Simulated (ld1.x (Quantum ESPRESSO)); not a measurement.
# Pseudopotential generation for Ni: PAW, PBE

Aim: build the potential from the settings below, then test how well it stands in for the atom: other configurations, scattering, ghost states and the plane-wave cutoff that it needs.

The numbers are computed with ld1.x (Quantum ESPRESSO) 7.5 (PBE, scalar-relativistic, spin-unpolarised reference atom).

**1. Starting point**

The settings as typed:

* element: nickel (Ni, Z = 28)
* type: PAW
* frozen core: [Ne] 3s2
* valence charge: 16
* reference configuration: 3p6 3d8 4s2 4p0
* partial waves: 4s (bound): rcut 1.50, rcutus 1.95 bohr; 4s channel at 3 Ry: rcut 1.50, rcutus 1.95 bohr; 3p (bound): rcut 1.10, rcutus 1.25 bohr; 4p (bound, empty): rcut 1.10, rcutus 1.25 bohr; 3d (bound): rcut 1.15, rcutus 1.50 bohr; 3d channel at 2.2 Ry: rcut 1.15, rcutus 1.50 bohr; 4f channel at 0.4 Ry: rcut 1.25, rcutus 1.65 bohr; 4f channel at 1 Ry: rcut 1.25, rcutus 1.65 bohr
* local potential: all-electron potential smoothed inside 1.40 bohr (lloc = -1)
* core correction: not asked for
* augmentation charge: BESSEL, radius 0.85 bohr

An earlier all-electron run gives the scale for the radii.

All-electron outer shells of the reference configuration (PBE, scalar-relativistic, ld1.x):

```
shell  level (eV)  outermost node (bohr)  outermost maximum (bohr)
   2p     -844.68                      –                      0.16
   3s     -111.06                   0.30                      0.64
   3p      -71.39                   0.27                      0.65
   3d       -8.87                      –                      0.63
   4s       -5.64                   0.92                      2.24
   4p       -1.22                   1.00                      3.17
```

**2. Generating the potential**

File Ni.in:

```
 &input
   title='Ni', zed=28., rel=1, dft='PBE', iswitch=3,
   config='[Ar] 3d8 4s2 4p0 4f-2',
   nld=4, rlderiv=2.15, eminld=-7.0, emaxld=5.0, deld=0.02
 /
 &inputp
   pseudotype=3, lpaw=.true., tm=.true., lloc=-1, rcloc=1.40,
   nlcc=.false.,
   which_augfun='BESSEL', rmatch_augfun=0.85,
   file_pseudopw='Ni.UPF', file_wfcaegen='ae.wfc', file_wfcncgen='nc.wfc', file_beta='beta', file_chi='chi', file_wfcusgen='us.wfc'
 /
8
4S  1  0   2.00   0.00  1.50  1.95  0.0
4S  1  0   0.00   3.00  1.50  1.95  0.0
3P  2  1   6.00   0.00  1.10  1.25  0.0
4P  3  1   0.00   0.00  1.10  1.25  0.0
3D  3  2   8.00   0.00  1.15  1.50  0.0
3D  3  2   0.00   2.20  1.15  1.50  0.0
4F  4  3  -2.00   0.40  1.25  1.65  0.0
4F  4  3  -2.00   1.00  1.25  1.65  0.0
 &test
   configts(1)='3p6 3d8 4s2 4p0'
 /
```

Launch:

```sh
ld1.x < Ni.in > Ni.out
```

The output, Ni.out (without the banner and most projector matrices):

```text
     Program LD1 v.7.5
     --------------------------- All-electron run ----------------------------

     Ni
     scalar relativistic calculation

     atomic number is 28.00
     dft =PBE   lsd =0 sic =0 latt =0  beta=0.20 tr2=1.0E-14
     Exchange-correlation= PBE
                           (   1   4   3   4   0   0   0)
     mesh =1195 r(mesh) =  98.77016 a.u. xmin = -7.00 dx = 0.01250
     1 Ry =  13.60569312 eV, c = 137.03599908

     n l     nl                  e(Ry)          e(Ha)          e(eV)
     1 0     1S 1( 2.00)      -603.5861      -301.7930     -8212.2067
     2 0     2S 1( 2.00)       -72.1633       -36.0817      -981.8319
     2 1     2P 1( 6.00)       -62.0831       -31.0415      -844.6830
     3 0     3S 1( 2.00)        -8.1627        -4.0813      -111.0590
     3 1     3P 1( 6.00)        -5.2469        -2.6235       -71.3877
     3 2     3D 1( 8.00)        -0.6522        -0.3261        -8.8739
     4 0     4S 1( 2.00)        -0.4147        -0.2074        -5.6426
     4 1     4P 1( 0.00)        -0.0900        -0.0450        -1.2251

     final scf error:  5.7E-15 reached in  36 iterations

     Etot =   -3041.077413 Ry,   -1520.538706 Ha,  -41375.966038 eV

     Ekin =    3083.311555 Ry,    1541.655777 Ha,   41950.590818 eV
     Encl =   -7298.922555 Ry,   -3649.461277 Ha,  -99306.900411 eV
     Eh   =    1300.991314 Ry,     650.495657 Ha,   17700.888570 eV
     Exc  =    -126.457726 Ry,     -63.228863 Ha,   -1720.545015 eV

     normalization and overlap integrals

     s(1S/1S) =  1.000000  <r> =   0.0541  <r2> =    0.0039  r(max) =   0.0353
     s(2S/2S) =  1.000000  <r> =   0.2449  <r2> =    0.0708  r(max) =   0.2055
     s(2P/2P) =  1.000000  <r> =   0.2153  <r2> =    0.0569  r(max) =   0.1641
     s(3S/3S) =  1.000000  <r> =   0.7400  <r2> =    0.6327  r(max) =   0.6410
     s(3P/3P) =  1.000000  <r> =   0.7785  <r2> =    0.7159  r(max) =   0.6491
     s(3D/3D) =  1.000000  <r> =   1.0109  <r2> =    1.3884  r(max) =   0.6331
     s(4S/4S) =  1.000000  <r> =   2.8073  <r2> =    9.2343  r(max) =   2.2374
     s(4P/4P) =  1.000000  <r> =   4.3854  <r2> =   23.4935  r(max) =   3.1750

     ------------------------ End of All-electron run ------------------------

     --------------------- Generating PAW atomic setup --------------------

      Generating local potential from pseudized AE potential:
      Matching radius rcloc =   1.4000

      Local pseudo, rcloc= 1.409 Estimated cut-off energy=    12.53 Ry

      Computing core charge for PAW:

       r > 0.35 : true rho core
       r < 0.35 : rho core = a sin(br)/r    a=  59.50  b=   7.35

      Integrated core pseudo-charge :   5.76
      Wfc-us  4S rcutus= 1.950  Estimated cut-off energy=    11.20 Ry
      Wfc-us  4S rcutus= 1.950  Estimated cut-off energy=    17.45 Ry
      Wfc-us  3P rcutus= 1.243  Estimated cut-off energy=    54.22 Ry
      Wfc-us  4P rcutus= 1.243  Estimated cut-off energy=   100.21 Ry
      Wfc-us  3D rcutus= 1.519  Estimated cut-off energy=    50.61 Ry
      Wfc-us  3D rcutus= 1.519  Estimated cut-off energy=    92.88 Ry
      Wfc-us  4F rcutus= 1.637  Estimated cut-off energy=    51.85 Ry
      Wfc-us  4F rcutus= 1.637  Estimated cut-off energy=    52.27 Ry

     Required augmentation: BESSEL   radius:    0.850000
     Suggested rho cutoff for augmentation: 211.72 Ry

     Estimated PAW energy = -348.547270 Ryd

     The PAW screened D coefficients
     0.58065     0.89644     0.00000     0.00000     0.00000     0.00000
     0.00000     0.00000
     0.89644     1.41992     0.00000     0.00000     0.00000     0.00000
     0.00000     0.00000
     0.00000     0.00000    -4.53255    -0.57572     0.00000     0.00000
     0.00000     0.00000
     0.00000     0.00000    -0.57572    -0.27454     0.00000     0.00000
     0.00000     0.00000
     0.00000     0.00000     0.00000     0.00000    -1.74404    -1.66560
     0.00000     0.00000
     0.00000     0.00000     0.00000     0.00000    -1.66560    -7.63179
     0.00000     0.00000
     0.00000     0.00000     0.00000     0.00000     0.00000     0.00000
    -0.02756    -0.02975
     0.00000     0.00000     0.00000     0.00000     0.00000     0.00000
    -0.02975    -0.03174

     The PAW descreened D coefficients (US)
    -0.29038    -0.53971     0.00000     0.00000     0.00000     0.00000
     0.00000     0.00000
    -0.53971    -0.89404     0.00000     0.00000     0.00000     0.00000
     0.00000     0.00000
     0.00000     0.00000     0.47631    -0.93934     0.00000     0.00000
     0.00000     0.00000
     0.00000     0.00000    -0.93934    -0.57763     0.00000     0.00000
     0.00000     0.00000
     0.00000     0.00000     0.00000     0.00000     7.72770    -1.31876
     0.00000     0.00000
     0.00000     0.00000     0.00000     0.00000    -1.31876   -14.88136
     0.00000     0.00000
     0.00000     0.00000     0.00000     0.00000     0.00000     0.00000
    -0.08800    -0.08354
     0.00000     0.00000     0.00000     0.00000     0.00000     0.00000
    -0.08354    -0.07830

     ------------------- End of pseudopotential generation -------------------

     [... the all-electron block is printed once more ...]


     Computing logarithmic derivative in   2.14163
     Computing logarithmic derivative in   2.14163
     Computing the partial wave expansion
     R is outside the sphere for l=    0 j= 0.00
     R is outside the sphere for l=    0 j= 0.00
     R is outside the sphere for l=    1 j= 0.00
     R is outside the sphere for l=    1 j= 0.00
     R is outside the sphere for l=    2 j= 0.00
     R is outside the sphere for l=    2 j= 0.00
     R is outside the sphere for l=    3 j= 0.00
     R is outside the sphere for l=    3 j= 0.00

     ---------------------- Testing the pseudopotential ----------------------

     Ni
     scalar relativistic calculation

     atomic number is 28.00   valence charge is 16.00
     dft = SLA  PW   PBX  PBC   lsd =0 sic =0 latt =0  beta=0.20 tr2=1.0E-14
     mesh =1195 r(mesh) =  98.77016 xmin = -7.00 dx = 0.01250

     n l     nl             e AE (Ry)        e PS (Ry)    De AE-PS (Ry)
     2 1     3P   1( 6.00)       -5.24690       -5.24689       -0.00002
     3 2     3D   1( 8.00)       -0.65222       -0.65220       -0.00002
     1 0     4S   1( 2.00)       -0.41473       -0.41472       -0.00001
     3 1     4P   1( 0.00)       -0.09004       -0.09003       -0.00001

     eps = 6.4E-15  iter =  7

     Etot =   -3041.077413 Ry,   -1520.538706 Ha,  -41375.966038 eV
     Etotps =  -348.547097 Ry,    -174.273549 Ha,   -4742.224843 eV

     Ekin =     316.462622 Ry,     158.231311 Ha,    4305.693317 eV
     Encl =    -764.348910 Ry,    -382.174455 Ha,  -10399.496709 eV
     Ehrt =     225.796901 Ry,     112.898450 Ha,    3072.123342 eV
     Ecxc =    -126.457710 Ry,     -63.228855 Ha,   -1720.544792 eV

     ---------------------- End of pseudopotential test ----------------------
```

Wall time 6.5 s (1 thread, shared host). This counts the later configuration tests of the new file too.

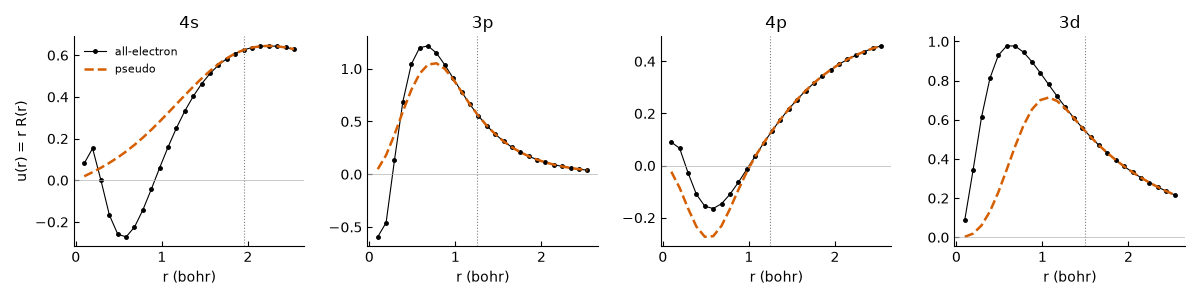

Bound waves of the atom and their pseudo partners (4s, 3p, 4p, 3d), with the matching radii dotted. The curves join 26 sampled radii, too few to resolve the innermost nodes.

**3. Configuration tests**

File Ni.test.in:

```
 &input
   title='Ni', zed=28., rel=1, dft='PBE', iswitch=2,
   config='[Ar] 3d8 4s2 4p0 4f-2'
 /
 &test
   file_pseudo='Ni.UPF', nconf=8,
   configts(1)='3p6 3d8 4s2 4p0',
   configts(2)='3p6 3d8 4s1 4p0',
   configts(3)='3p6 3d8 4s0 4p0',
   configts(4)='3p6 3d7 4s0 4p0',
   configts(5)='3p6 3d8 4s0 4p1',
   configts(6)='3p6 3d6 4s0 4p0',
   configts(7)='3p6 3d9 4s1 4p0',
   configts(8)='3p6 3d8.5 4s1.5 4p0'
 /
```

Launch:

```sh
ld1.x < Ni.test.in > Ni.test.out
```

Ni.test.out, the pseudopotential blocks, each with the warnings that came before it:

```text
     ---------------------- Testing the pseudopotential ----------------------

     Ni
     scalar relativistic calculation

     atomic number is 28.00   valence charge is 16.00
     dft =SLA  PW   PBX  PBC   lsd =0 sic =0 latt =0  beta=0.20 tr2=1.0E-14
     mesh =1195 r(mesh) =  98.77016 xmin = -7.00 dx = 0.01250

     n l     nl             e AE (Ry)        e PS (Ry)    De AE-PS (Ry)
     2 1     3P   1( 6.00)       -5.24690       -5.24689       -0.00002
     3 2     3D   1( 8.00)       -0.65222       -0.65220       -0.00002
     1 0     4S   1( 2.00)       -0.41473       -0.41472       -0.00001
     3 1     4P   1( 0.00)       -0.09004       -0.09003       -0.00001

     eps = 6.4E-15  iter =  7

     Etot =   -3041.077413 Ry,   -1520.538706 Ha,  -41375.966038 eV
     Etotps =  -348.547097 Ry,    -174.273549 Ha,   -4742.224843 eV

     Ekin =     316.462622 Ry,     158.231311 Ha,    4305.693317 eV
     Encl =    -764.348910 Ry,    -382.174455 Ha,  -10399.496709 eV
     Ehrt =     225.796901 Ry,     112.898450 Ha,    3072.123342 eV
     Ecxc =    -126.457710 Ry,     -63.228855 Ha,   -1720.544792 eV

     ---------------------- End of pseudopotential test ----------------------

     ---------------------- Testing the pseudopotential ----------------------

     Ni
     [...]
     n l     nl             e AE (Ry)        e PS (Ry)    De AE-PS (Ry)
     2 1     3P   1( 6.00)       -5.91742       -5.91732       -0.00009
     3 2     3D   1( 8.00)       -1.31740       -1.31739       -0.00001
     1 0     4S   1( 1.00)       -0.96899       -0.96871       -0.00028
     3 1     4P   1( 0.00)       -0.55731       -0.55718       -0.00012

     eps = 8.8E-15  iter = 11

     Etot =   -3040.392221 Ry,   -1520.196111 Ha,  -41366.643535 eV
     Etotps =  -347.861967 Ry,    -173.930984 Ha,   -4732.903176 eV
     dEtot_ae =       0.685191 Ry
     dEtot_ps =       0.685130 Ry,   Delta E=       0.000061 Ry

     [...]
     ---------------------- End of pseudopotential test ----------------------

     ---------------------- Testing the pseudopotential ----------------------

     Ni
     [...]
     n l     nl             e AE (Ry)        e PS (Ry)    De AE-PS (Ry)
     2 1     3P   1( 6.00)       -6.69549       -6.69533       -0.00017
     3 2     3D   1( 8.00)       -2.08483       -2.08462       -0.00021
     1 0     4S   1( 0.00)       -1.59120       -1.59050       -0.00069
     3 1     4P   1( 0.00)       -1.10409       -1.10383       -0.00026

     eps = 1.2E-15  iter = 12

     Etot =   -3039.116953 Ry,   -1519.558476 Ha,  -41349.292622 eV
     Etotps =  -346.587094 Ry,    -173.293547 Ha,   -4715.557635 eV
     dEtot_ae =       1.960460 Ry
     dEtot_ps =       1.960004 Ry,   Delta E=       0.000456 Ry

     [...]
     ---------------------- End of pseudopotential test ----------------------

     BEWARE! Errors in PS-KS equations
     Warning: n=1, l=0 expected 0 nodes, found 3
     Warning: n=2, l=1 expected 0 nodes, found 1
     Warning: n=3, l=1 expected 1 nodes, found 3
     ---------------------- Testing the pseudopotential ----------------------

     Ni
     [...]
     n l     nl             e AE (Ry)        e PS (Ry)    De AE-PS (Ry)
     2 1     3P   1( 6.00)       -8.13681       -8.30989        0.17308  !
     3 2     3D   1( 7.00)       -3.45909       -3.45909        0.00000
     1 0     4S   1( 0.00)       -2.46040       -2.46040        0.00000
     3 1     4P   1( 0.00)       -1.87049       -1.87049        0.00000

     eps = 1.2E-21  iter =  4

     Etot =   -3036.363194 Ry,   -1518.181597 Ha,  -41311.825830 eV
     Etotps =  -165.497063 Ry,     -82.748532 Ha,   -2251.702258 eV
     dEtot_ae =       4.714218 Ry
     dEtot_ps =     183.050034 Ry,   Delta E=    -178.335815 Ry

     [...]
     ---------------------- End of pseudopotential test ----------------------

     ---------------------- Testing the pseudopotential ----------------------

     Ni
     [...]
     n l     nl             e AE (Ry)        e PS (Ry)    De AE-PS (Ry)
     2 1     3P   1( 6.00)       -6.03947       -6.03940       -0.00007
     3 2     3D   1( 8.00)       -1.43468       -1.43459       -0.00009
     1 0     4S   1( 0.00)       -1.04178       -1.04127       -0.00052
     3 1     4P   1( 1.00)       -0.61777       -0.61759       -0.00018

     eps = 3.3E-15  iter = 11

     Etot =   -3039.974426 Ry,   -1519.987213 Ha,  -41360.959135 eV
     Etotps =  -347.444380 Ry,    -173.722190 Ha,   -4727.221612 eV
     dEtot_ae =       1.102987 Ry
     dEtot_ps =       1.102717 Ry,   Delta E=       0.000270 Ry

     [...]
     ---------------------- End of pseudopotential test ----------------------

     BEWARE! Errors in PS-KS equations
     ---------------------- Testing the pseudopotential ----------------------

     Ni
     [...]
     n l     nl             e AE (Ry)        e PS (Ry)    De AE-PS (Ry)
     2 1     3P   1( 6.00)       -9.77000       -9.77000        0.00000
     3 2     3D   1( 6.00)       -5.03277       -5.03277        0.00000
     1 0     4S   1( 0.00)       -3.43415       -3.43415        0.00000
     3 1     4P   1( 0.00)       -2.75178       -2.75178        0.00000

     eps = 1.9E-30  iter =  3

     Etot =   -3032.132874 Ry,   -1516.066437 Ha,  -41254.269391 eV
     Etotps =  -180.240693 Ry,     -90.120346 Ha,   -2452.299552 eV
     dEtot_ae =       8.944539 Ry
     dEtot_ps =     168.306405 Ry,   Delta E=    -159.361866 Ry

     [...]
     ---------------------- End of pseudopotential test ----------------------

     ---------------------- Testing the pseudopotential ----------------------

     Ni
     [...]
     n l     nl             e AE (Ry)        e PS (Ry)    De AE-PS (Ry)
     2 1     3P   1( 6.00)       -4.88542       -4.88462       -0.00080
     3 2     3D   1( 9.00)       -0.34135       -0.34099       -0.00036
     1 0     4S   1( 1.00)       -0.33017       -0.33035        0.00018
     3 1     4P   1( 0.00)       -0.05529       -0.05541        0.00011

     eps = 1.5E-15  iter = 17

     Etot =   -3041.194656 Ry,   -1520.597328 Ha,  -41377.561212 eV
     Etotps =  -348.664074 Ry,    -174.332037 Ha,   -4743.816394 eV
     dEtot_ae =      -0.117243 Ry
     dEtot_ps =      -0.116977 Ry,   Delta E=      -0.000266 Ry

     [...]
     ---------------------- End of pseudopotential test ----------------------

     ---------------------- Testing the pseudopotential ----------------------

     Ni
     [...]
     n l     nl             e AE (Ry)        e PS (Ry)    De AE-PS (Ry)
     2 1     3P   1( 6.00)       -5.05242       -5.05193       -0.00049
     3 2     3D   1( 8.50)       -0.48391       -0.48369       -0.00022
     1 0     4S   1( 1.50)       -0.37029       -0.37028       -0.00001
     3 1     4P   1( 0.00)       -0.07149       -0.07152        0.00003

     eps = 6.1E-15  iter = 13

     Etot =   -3041.164337 Ry,   -1520.582169 Ha,  -41377.148706 eV
     Etotps =  -348.633973 Ry,    -174.316986 Ha,   -4743.406843 eV
     dEtot_ae =      -0.086924 Ry
     dEtot_ps =      -0.086875 Ry,   Delta E=      -0.000049 Ry

     [...]
     ---------------------- End of pseudopotential test ----------------------
```

2 tests gave no usable energy difference (3p6 3d7 4s0 4p0; 3p6 3d6 4s0 4p0).

Energies count from the reference configuration 3p6 3d8 4s2 4p0; the error is all-electron less pseudo.

```csv
valence configuration,charge,ΔE all-electron (eV),error AE − PS (meV)
3p6 3d8 4s1 4p0,+1,9.322,+0.8
3p6 3d8 4s0 4p0,+2,26.673,+6.2
3p6 3d8 4s0 4p1,+1,15.007,+3.7
3p6 3d9 4s1 4p0,0,-1.595,-3.6
3p6 3d8.5 4s1.5 4p0,0,-1.183,-0.7
```

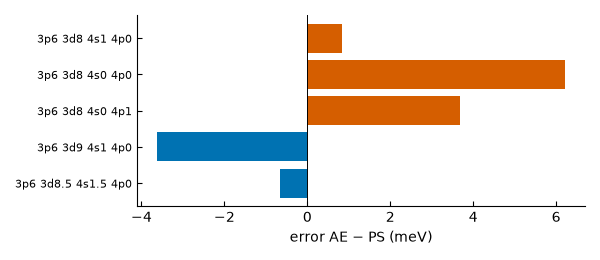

Error of the potential in each test configuration.

**4. Logarithmic derivatives**

Taken from the files of the generation run. The phase is arctan(r·u′/u) with u = r·R, unwrapped, with energies in Ry. A pole is an energy at which the radial function vanishes at the test radius. The pseudo phase is shifted by a multiple of π to meet the all-electron one at the reference energy. Levels narrower than the energy grid can be missing from the poles. The last column is the largest difference on the grid between −1 and +1 Ry.

| channel | radius (bohr) | reference (Ry) | poles AE | poles PS | window around the reference with phases within 0.05 rad (Ry) | largest difference near zero (rad) |
| --- | --- | --- | --- | --- | --- | --- |
| s | 2.14 | -0.41 | 3.04 | 2.17, 3.04 | below 2.2 | 0.001 |
| p | 2.14 | -0.09 | -5.21, 4.35 | -5.21, 4.34 | the whole range | 0.000 |
| d | 2.14 | -0.65 | -0.42 | -0.42 | the whole range | 0.000 |
| f | 2.14 | 0.40 | none | none | the whole range | 0.000 |

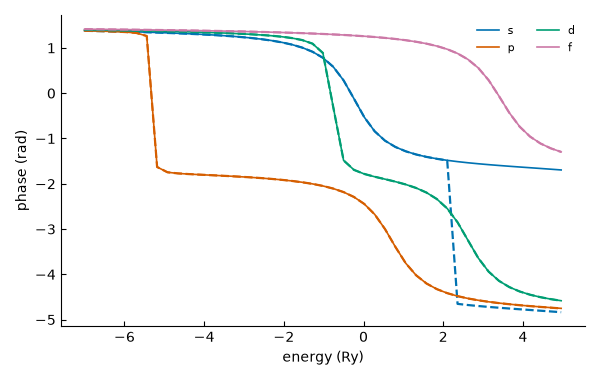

Phases by channel: all-electron solid, pseudo dashed.

**5. Cutoff and ghost test in a Bessel basis**

A separate test, outside the generator: the pseudo-atom's Hamiltonian at the reference potential is diagonalised in spherical Bessel functions j_l(qr) that vanish at 20 bohr, with q² up to the cutoff.

All-electron valence levels (Ry): 4s -0.4147, 3p -5.2469, 4p -0.0900, 3d -0.6522. The lowest levels of each channel (Ry) by cutoff; the last column sums, over occupied levels, occupation times the distance from the level at 400 Ry. A positive value at high cutoff is not a bound level.

| cutoff (Ry) | s #1 | p #1 | p #2 | d #1 | f #1 | Σ f·Δε (mRy) |
| --- | --- | --- | --- | --- | --- | --- |
| 8 | -0.4132 | -2.6300 | -0.0205 | 0.0583 | 0.1130 | 21389.6 |
| 18 | -0.4147 | -4.6868 | -0.0565 | -0.4496 | 0.1130 | 4982.0 |
| 35 | -0.4147 | -5.2123 | -0.0738 | -0.6420 | 0.1130 | 290.0 |
| 55 | -0.4148 | -5.2456 | -0.0825 | -0.6517 | 0.1130 | 12.6 |
| 70 | -0.4148 | -5.2460 | -0.0882 | -0.6520 | 0.1130 | 7.4 |
| 90 | -0.4148 | -5.2467 | -0.0899 | -0.6522 | 0.1130 | 2.0 |
| 110 | -0.4148 | -5.2468 | -0.0899 | -0.6522 | 0.1130 | 0.9 |
| 140 | -0.4148 | -5.2469 | -0.0900 | -0.6522 | 0.1130 | 0.4 |
| 400 | -0.4148 | -5.2469 | -0.0900 | -0.6522 | 0.1130 | 0.0 |

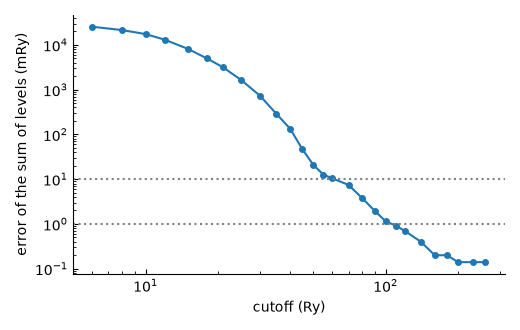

Occupation-weighted error of the valence levels against the cutoff; the dotted lines mark 10 and 1 mRy.

The sum stays within 10 mRy from 70 Ry and within 1 mRy from 110 Ry. The sum leaves out empty levels, which can need more. Ghost test: no level below the all-electron spectrum of its channel (s, p, d, f tested).

**6. Outcome**

| quantity | value |
| --- | --- |
| cutoffs for 10 and 1 mRy, occupied levels | 70 Ry and 110 Ry |
| bound ghosts | none found |
| largest test error (AE − PS) | +6.2 meV, for 3p6 3d8 4s0 4p0 (2 tests unsolved) |
| largest phase difference near zero energy, channels read | 0.001 rad |
| lowest eigenvalue of the overlap (Bessel basis) | 0.148 (p) |

The worst unpolarised test, 3p6 3d8 4s0 4p0, is off by 6.2 meV on 26.7 eV; by total energies transferability rates as good where solved. Of the tests 2 gave no usable energy difference, which is a warning in itself. The potential is of middling hardness: the looser tolerance needs 70 Ry. The slowest occupied level is 3p: taken alone it needs 70 Ry to come within 1 mRy, against 50 Ry for 3d. The Bessel-basis test finds no level below the valence levels. Near zero energy the phases of the channels with partial waves agree within 0.001 rad. These are tests on the free atom; a crystal test is still owed.
